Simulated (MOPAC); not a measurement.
Geometry relaxation, with input and output: C$_{3}$H$_{6}$BS (charge −1) (part 1 of 3)

The run: geometry relaxation of C$_{3}$H$_{6}$BS, charge −1. Method and program: PM3, closed shell, COSMO solvent methanol (MOPAC 23.2.5).

The atoms were displaced at random from an optimised geometry.

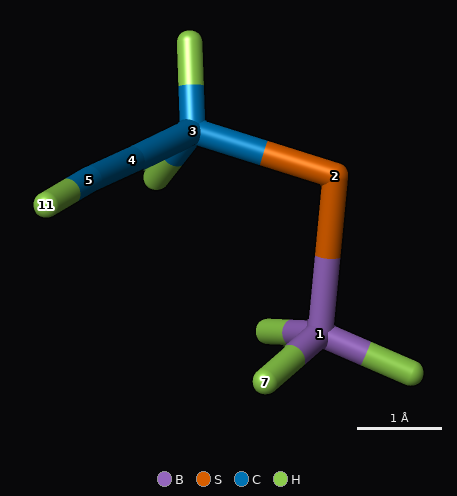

The input geometry (stick view, seen at a tilt; atoms are numbered from 1 in the order of the input). Bond lengths as drawn: B–H 1.18 to 1.29 Å, B–S 1.98 Å, C–C 1.20 to 1.41 Å, C–H 1.06 to 1.15 Å and C–S 1.78 Å.

Input (c3h6bs.mop)
```
PM3 PRECISE CYCLES=300 EPS=32.6 CHARGE=-1 LBFGS GNORM=0.5 THREADS=1 AUX(PRECISION=6)
job C3H6BS
[BH3-]SCC#C
B     -0.807082     1.046729     1.419684
S      0.849165     1.219647     0.353905
C      1.105629    -0.473782    -0.144956
C      0.341191    -0.822114    -1.271365
C     -0.256765    -1.004636    -2.297611
H     -1.061887     2.101734     1.872491
H     -1.717050     0.728266     0.556803
H     -0.595690     0.173375     2.210792
H      0.760885    -1.091126     0.757357
H      2.139537    -0.645351    -0.304301
H     -0.888156    -1.211955    -3.201673
```

Launched with:
```bash
mopac c3h6bs.mop
```

The program's output
```
MOPAC v23.2.5
PM3 CALCULATION RESULTS

 *  PM3        - The PM3 Hamiltonian to be used
 *
 *
 *
 *                 CHARGE ON SYSTEM = -1
 *
 *
 *
 *  EPS=32.6   - USE COSMO IMPLICIT SOLVATION MODEL
 *  PRECISE    - TIGHTER CRITERIA TO BE USED
 *  LBFGS      - USE THE LBFGS GEOMETRY OPTIMIZER
 *  THREADS=1  - MULTI-THREADING NOT USED
 *  CYCLES=    - DO A MAXIMUM OF 300 STEPS
 *  GNORM      - EXIT WHEN GRADIENT NORM DROPS BELOW 0.500
 *  AUX        - OUTPUT AUXILIARY INFORMATION
PM3 PRECISE CYCLES=300 EPS=32.6 CHARGE=-1 LBFGS GNORM=0.5 THREADS=1 AUX(PRECISION=6)
 job C3H6BS
 [BH3-]SCC#C
   ATOM   CHEMICAL          X               Y               Z
  NUMBER   SYMBOL      (ANGSTROMS)     (ANGSTROMS)     (ANGSTROMS)

     1       B         -0.80708200  *   1.04672900  *   1.41968400  *
     2       S          0.84916500  *   1.21964700  *   0.35390500  *
     3       C          1.10562900  *  -0.47378200  *  -0.14495600  *
     4       C          0.34119100  *  -0.82211400  *  -1.27136500  *
     5       C         -0.25676500  *  -1.00463600  *  -2.29761100  *
     6       H         -1.06188700  *   2.10173400  *   1.87249100  *
     7       H         -1.71705000  *   0.72826600  *   0.55680300  *
     8       H         -0.59569000  *   0.17337500  *   2.21079200  *
     9       H          0.76088500  *  -1.09112600  *   0.75735700  *
    10       H          2.13953700  *  -0.64535100  *  -0.30430100  *
    11       H         -0.88815600  *  -1.21195500  *  -3.20167300  *

          CARTESIAN COORDINATES

    NO.       ATOM           X           Y           Z

     1         B         -0.8071      1.0467      1.4197
     2         S          0.8492      1.2196      0.3539
     3         C          1.1056     -0.4738     -0.1450
     4         C          0.3412     -0.8221     -1.2714
     5         C         -0.2568     -1.0046     -2.2976
     6         H         -1.0619      2.1017      1.8725
     7         H         -1.7170      0.7283      0.5568
     8         H         -0.5957      0.1734      2.2108
     9         H          0.7609     -1.0911      0.7574
    10         H          2.1395     -0.6454     -0.3043
    11         H         -0.8882     -1.2120     -3.2017

           Empirical Formula: C3 H6 B S  =    11 atoms

      MOLECULAR POINT GROUP   :   C1

      RHF CALCULATION, NO. OF DOUBLY OCCUPIED LEVELS = 14

          Geometry optimization using L-BFGS
 CYCLE:     1 TIME:   0.008 TIME LEFT:  2.00D  GRAD.:   137.506 HEAT: -51.61151
 CYCLE:     2 TIME:   0.004 TIME LEFT:  2.00D  GRAD.:   135.804 HEAT: -51.79784
 CYCLE:     3 TIME:   0.004 TIME LEFT:  2.00D  GRAD.:   148.372 HEAT: -60.02275
 CYCLE:     4 TIME:   0.008 TIME LEFT:  2.00D  GRAD.:   135.822 HEAT: -51.79805
 CYCLE:     5 TIME:   0.004 TIME LEFT:  2.00D  GRAD.:   148.403 HEAT: -60.02196
 CYCLE:     6 TIME:   0.004 TIME LEFT:  2.00D  GRAD.:   184.726 HEAT: -60.92462
 CYCLE:     7 TIME:   0.004 TIME LEFT:  2.00D  GRAD.:    44.723 HEAT: -63.27907
 CYCLE:     8 TIME:   0.004 TIME LEFT:  2.00D  GRAD.:    32.471 HEAT: -63.70248
 CYCLE:     9 TIME:   0.008 TIME LEFT:  2.00D  GRAD.:    23.682 HEAT: -64.70219
 CYCLE:    10 TIME:   0.004 TIME LEFT:  2.00D  GRAD.:    16.811 HEAT: -64.98403
 CYCLE:    11 TIME:   0.004 TIME LEFT:  2.00D  GRAD.:    10.012 HEAT: -65.21432
 CYCLE:    12 TIME:   0.004 TIME LEFT:  2.00D  GRAD.:    18.678 HEAT: -65.21054
 CYCLE:    13 TIME:   0.004 TIME LEFT:  2.00D  GRAD.:     7.848 HEAT: -65.30467
 CYCLE:    14 TIME:   0.004 TIME LEFT:  2.00D  GRAD.:     6.926 HEAT: -65.40580
 CYCLE:    15 TIME:   0.004 TIME LEFT:  2.00D  GRAD.:    11.294 HEAT: -65.56978
 CYCLE:    16 TIME:   0.004 TIME LEFT:  2.00D  GRAD.:    14.001 HEAT: -65.68721
 CYCLE:    17 TIME:   0.008 TIME LEFT:  2.00D  GRAD.:    14.368 HEAT: -65.91279
 CYCLE:    18 TIME:   0.004 TIME LEFT:  2.00D  GRAD.:    14.925 HEAT: -66.00133
 CYCLE:    19 TIME:   0.004 TIME LEFT:  2.00D  GRAD.:     9.266 HEAT: -66.21350
 CYCLE:    20 TIME:   0.004 TIME LEFT:  2.00D  GRAD.:    26.862 HEAT: -66.19951
 CYCLE:    21 TIME:   0.004 TIME LEFT:  2.00D  GRAD.:     4.452 HEAT: -66.28131
 CYCLE:    22 TIME:   0.004 TIME LEFT:  2.00D  GRAD.:     4.289 HEAT: -66.27560
 CYCLE:    23 TIME:   0.008 TIME LEFT:  2.00D  GRAD.:     5.108 HEAT: -66.35461
 CYCLE:    24 TIME:   0.004 TIME LEFT:  2.00D  GRAD.:     3.270 HEAT: -66.37497
 CYCLE:    25 TIME:   0.004 TIME LEFT:  2.00D  GRAD.:     2.520 HEAT: -66.39155
 CYCLE:    26 TIME:   0.004 TIME LEFT:  2.00D  GRAD.:     3.011 HEAT: -66.40751
 CYCLE:    27 TIME:   0.004 TIME LEFT:  2.00D  GRAD.:     4.677 HEAT: -66.41363
 CYCLE:    28 TIME:   0.008 TIME LEFT:  2.00D  GRAD.:     1.803 HEAT: -66.42497
 CYCLE:    29 TIME:   0.004 TIME LEFT:  2.00D  GRAD.:     1.381 HEAT: -66.43084
 CYCLE:    30 TIME:   0.004 TIME LEFT:  2.00D  GRAD.:     1.358 HEAT: -66.42851
 CYCLE:    31 TIME:   0.004 TIME LEFT:  2.00D  GRAD.:     2.137 HEAT: -66.41251
 CYCLE:    32 TIME:   0.004 TIME LEFT:  2.00D  GRAD.:     0.643 HEAT: -66.41195
 CYCLE:    33 TIME:   0.004 TIME LEFT:  2.00D  GRAD.:     0.562 HEAT: -66.40996
 CYCLE:    34 TIME:   0.004 TIME LEFT:  2.00D  GRAD.:     0.964 HEAT: -66.42938
 CYCLE:    35 TIME:   0.004 TIME LEFT:  2.00D  GRAD.:     3.617 HEAT: -66.42395
 CYCLE:    36 TIME:   0.008 TIME LEFT:  2.00D  GRAD.:     0.440 HEAT: -66.42678

          CURRENT BEST VALUE OF HEAT OF FORMATION =    -66.430844

 PM3 PRECISE CYCLES=300 EPS=32.6 CHARGE=-1 LBFGS GNORM=0.5 THREADS=1 AUX(PRECISION=6)
 job C3H6BS
 [BH3-]SCC#C
  B    -0.81555640 +1   1.07662745 +1   1.41121102 +1
  S     0.80987112 +1   1.16079850 +1   0.52200702 +1
  C     1.10759898 +1  -0.51268170 +1  -0.16529759 +1
  C     0.35845200 +1  -0.79759608 +1  -1.35266383 +1
  C    -0.26962222 +1  -1.04578526 +1  -2.33582469 +1
  H    -1.00499162 +1   2.12167971 +1   1.84710303 +1
  H    -1.71469470 +1   0.81843057 +1   0.74760189 +1
  H    -0.83892541 +1   0.33622461 +1   2.28728010 +1
  H     0.87782426 +1  -1.28326073 +1   0.59409024 +1
  H     2.18903688 +1  -0.58314561 +1  -0.38891758 +1
  H    -0.82921589 +1  -1.27050448 +1  -3.21546360 +1

 -------------------------------------------------------------------------------
 PM3 PRECISE CYCLES=300 EPS=32.6 CHARGE=-1 LBFGS GNORM=0.5 THREADS=1 AUX(PRECISION=6)
 job C3H6BS
 [BH3-]SCC#C

     HERBERTS TEST WAS SATISFIED IN BFGS
     SCF FIELD WAS ACHIEVED

                              PM3 CALCULATION

          FINAL HEAT OF FORMATION =        -66.43084 KCAL/MOL =    -277.94665 KJ/MOL
          VAN DER WAALS AREA      =        133.84 SQUARE ANGSTROMS

          DIELECTRIC ENERGY       =         -2.93453 EV
          COSMO AREA              =        133.84 SQUARE ANGSTROMS
          COSMO VOLUME            =        122.83 CUBIC ANGSTROMS

          GRADIENT NORM           =          1.38122          =       0.41645 PER ATOM
          IONIZATION POTENTIAL    =          8.255429 EV
          HOMO LUMO ENERGIES (EV) =         -8.255  0.785
          NO. OF FILLED LEVELS    =         14
          MOLECULAR WEIGHT        =         84.9504         POINT GROUP:  C1

          MOLECULAR DIMENSIONS (Angstroms)

            Atom       Atom       Distance
            H    11    H     6     6.09651
            H    10    H     7     3.88891
            S     2    H     9     2.04692

          SCF CALCULATIONS        =         38

          WALL-CLOCK TIME         =      0.176 SECONDS
          COMPUTATION TIME        =      0.173 SECONDS

   ATOM   CHEMICAL          X               Y               Z
  NUMBER   SYMBOL      (ANGSTROMS)     (ANGSTROMS)     (ANGSTROMS)

     1       B         -0.81555640  *   1.07662745  *   1.41121102  *
     2       S          0.80987112  *   1.16079850  *   0.52200702  *
     3       C          1.10759898  *  -0.51268170  *  -0.16529759  *
     4       C          0.35845200  *  -0.79759608  *  -1.35266383  *
     5       C         -0.26962222  *  -1.04578526  *  -2.33582469  *
     6       H         -1.00499162  *   2.12167971  *   1.84710303  *
     7       H         -1.71469470  *   0.81843057  *   0.74760189  *
     8       H         -0.83892541  *   0.33622461  *   2.28728010  *
     9       H          0.87782426  *  -1.28326073  *   0.59409024  *
    10       H          2.18903688  *  -0.58314561  *  -0.38891758  *
    11       H         -0.82921589  *  -1.27050448  *  -3.21546360  *

                             CARTESIAN COORDINATES

   1    B       -0.815556400     1.076627453     1.411211022
   2    S        0.809871119     1.160798505     0.522007023
   3    C        1.107598980    -0.512681697    -0.165297592
   4    C        0.358452001    -0.797596078    -1.352663834
   5    C       -0.269622216    -1.045785259    -2.335824689
   6    H       -1.004991623     2.121679710     1.847103030
   7    H       -1.714694702     0.818430568     0.747601891
   8    H       -0.838925405     0.336224606     2.287280100
   9    H        0.877824263    -1.283260727     0.594090237
  10    H        2.189036876    -0.583145605    -0.388917584
  11    H       -0.829215894    -1.270504475    -3.215463604

           Empirical Formula: C3 H6 B S  =    11 atoms

      MOLECULAR POINT GROUP   :   C1

                  EIGENVALUES
 -34.56833 -28.66062 -24.64112 -20.16416 -17.98786 -16.06013 -15.12067 -14.22158
 -12.46209 -11.66314 -11.29357 -10.61760  -9.97349  -8.25543   0.78524   1.81727
   2.23492   2.75384   3.08473   4.13598   4.31863   4.36536   5.42140   5.45066
   6.59795   7.82198

              NET ATOMIC CHARGES AND DIPOLE CONTRIBUTIONS

  ATOM NO.   TYPE          CHARGE      No. of ELECS.   s-Pop       p-Pop
    1          B          -0.562425        3.5624     0.81693     2.74550
    2          S          -0.249760        6.2498     1.87517     4.37459
    3          C          -0.014709        4.0147     1.12663     2.88808
    4          C          -0.184516        4.1845     1.21258     2.97193
    5          C          -0.210147        4.2101     1.21997     2.99018
    6          H          -0.046032        1.0460     1.04603
    7          H          -0.060924        1.0609     1.06092
    8          H          -0.065518        1.0655     1.06552
    9          H           0.086384        0.9136     0.91362
   10          H           0.092329        0.9077     0.90767
   11          H           0.215317        0.7847     0.78468
 DIPOLE           X         Y         Z       TOTAL
 POINT-CHG.     4.280    -4.252    -6.170     8.630
 HYBRID        -0.867    -1.199    -0.116     1.484
 SUM            3.413    -5.451    -6.287     8.994

          ATOMIC ORBITAL ELECTRON POPULATIONS

     Atom    s        px        py        pz
    1  B   0.81693   0.84421   0.97438   0.92690
    2  S   1.87517   1.47395   1.18227   1.71837
    3  C   1.12663   0.99490   0.96289   0.93028
    4  C   1.21258   0.99556   1.00198   0.97439
    5  C   1.21997   0.99890   1.00825   0.98303
    6  H   1.04603
    7  H   1.06092
    8  H   1.06552
    9  H   0.91362
   10  H   0.90767
   11  H   0.78468

 *                    *
 * JOB ENDED NORMALLY *
 *                    *

 TOTAL JOB TIME:             0.18 SECONDS

 == MOPAC DONE ==
```

Trajectory as extended XYZ (Å, eV, eV/Å), 36 frames, from step=0 to step=35
```
11
Properties=species:S:1:pos:R:3:forces:R:3 step=0 energy=-2.23809
B    -0.8071    1.0467    1.4197   -0.0443  -0.4906  -1.6163
S     0.8492    1.2196    0.3539   -1.1157   1.3160   1.0658
C     1.1056   -0.4738   -0.1450   -1.2647  -0.8147   2.1555
C     0.3412   -0.8221   -1.2714   -0.8120  -0.2155  -2.3006
C    -0.2568   -1.0046   -2.2976   -0.8698  -0.4715  -0.4438
H    -1.0619    2.1017    1.8725    0.2095  -0.8884  -0.2423
H    -1.7170    0.7283    0.5568    1.4026   0.4802   1.7822
H    -0.5957    0.1734    2.2108   -0.5663   0.9597  -0.6263
H     0.7609   -1.0911    0.7574    0.4620   0.1097  -0.8632
H     2.1395   -0.6454   -0.3043    1.4868  -0.3360  -0.2792
H    -0.8882   -1.2120   -3.2017    1.1119   0.3511   1.3684
11
Properties=species:S:1:pos:R:3:forces:R:3 step=1 energy=-2.24617
B    -0.8071    1.0466    1.4193   -0.0434  -0.4852  -1.6080
S     0.8489    1.2200    0.3542   -1.1118   1.3038   1.0602
C     1.1053   -0.4740   -0.1445   -1.2515  -0.8102   2.1066
C     0.3410   -0.8222   -1.2719   -0.7770  -0.2016  -2.2361
C    -0.2570   -1.0047   -2.2977   -0.8758  -0.4725  -0.4610
H    -1.0618    2.1015    1.8724    0.2084  -0.8878  -0.2425
H    -1.7167    0.7284    0.5572    1.3981   0.4783   1.7770
H    -0.5958    0.1736    2.2106   -0.5659   0.9572  -0.6254
H     0.7610   -1.0911    0.7572    0.4561   0.1014  -0.8509
H     2.1399   -0.6454   -0.3044    1.4611  -0.3311  -0.2742
H    -0.8879   -1.2119   -3.2014    1.1018   0.3477   1.3543
11
Properties=species:S:1:pos:R:3:forces:R:3 step=2 energy=-2.60283
B    -0.8080    1.0329    1.3666    0.3423   0.2356  -0.1554
S     0.8110    1.2585    0.3888   -0.3933  -0.1623   0.2454
C     1.0694   -0.5003   -0.1046    1.0252   0.8011  -1.5007
C     0.3394   -0.8189   -1.3044   -1.3692  -0.3624  -2.1009
C    -0.2938   -1.0230   -2.3279    2.4572   0.7201   4.0595
H    -1.0550    2.0693    1.8633    0.0554  -0.7057  -0.2270
H    -1.6687    0.7445    0.6186    0.3601   0.0927   0.7244
H    -0.6163    0.2070    2.1883   -0.4938   0.5940  -0.4542
H     0.7732   -1.0937    0.7354   -0.2638  -0.9617   0.7019
H     2.1738   -0.6539   -0.3106   -0.7851   0.0788   0.2507
H    -0.8552   -1.2017   -3.1624   -0.9351  -0.3301  -1.5437
11
Properties=species:S:1:pos:R:3:forces:R:3 step=3 energy=-2.24618
B    -0.8071    1.0466    1.4193   -0.0429  -0.4853  -1.6087
S     0.8489    1.2200    0.3542   -1.1124   1.3038   1.0606
C     1.1053   -0.4740   -0.1445   -1.2516  -0.8104   2.1068
C     0.3410   -0.8222   -1.2719   -0.7766  -0.2013  -2.2364
C    -0.2570   -1.0047   -2.2977   -0.8761  -0.4727  -0.4608
H    -1.0618    2.1015    1.8724    0.2083  -0.8880  -0.2425
H    -1.7167    0.7284    0.5572    1.3983   0.4784   1.7772
H    -0.5958    0.1736    2.2106   -0.5660   0.9574  -0.6254
H     0.7610   -1.0911    0.7572    0.4561   0.1014  -0.8509
H     2.1399   -0.6454   -0.3044    1.4611  -0.3310  -0.2742
H    -0.8879   -1.2119   -3.2014    1.1018   0.3477   1.3543
11
Properties=species:S:1:pos:R:3:forces:R:3 step=4 energy=-2.60280
B    -0.8080    1.0329    1.3665    0.3423   0.2357  -0.1550
S     0.8110    1.2585    0.3888   -0.3931  -0.1625   0.2452
C     1.0694   -0.5003   -0.1046    1.0256   0.8015  -1.5012
C     0.3394   -0.8188   -1.3044   -1.3695  -0.3626  -2.1011
C    -0.2938   -1.0230   -2.3279    2.4579   0.7204   4.0603
H    -1.0550    2.0693    1.8633    0.0554  -0.7057  -0.2270
H    -1.6687    0.7445    0.6186    0.3599   0.0926   0.7242
H    -0.6163    0.2070    2.1883   -0.4937   0.5939  -0.4542
H     0.7732   -1.0937    0.7353   -0.2639  -0.9620   0.7022
H     2.1738   -0.6539   -0.3106   -0.7854   0.0789   0.2508
H    -0.8552   -1.2017   -3.1624   -0.9354  -0.3302  -1.5442
```
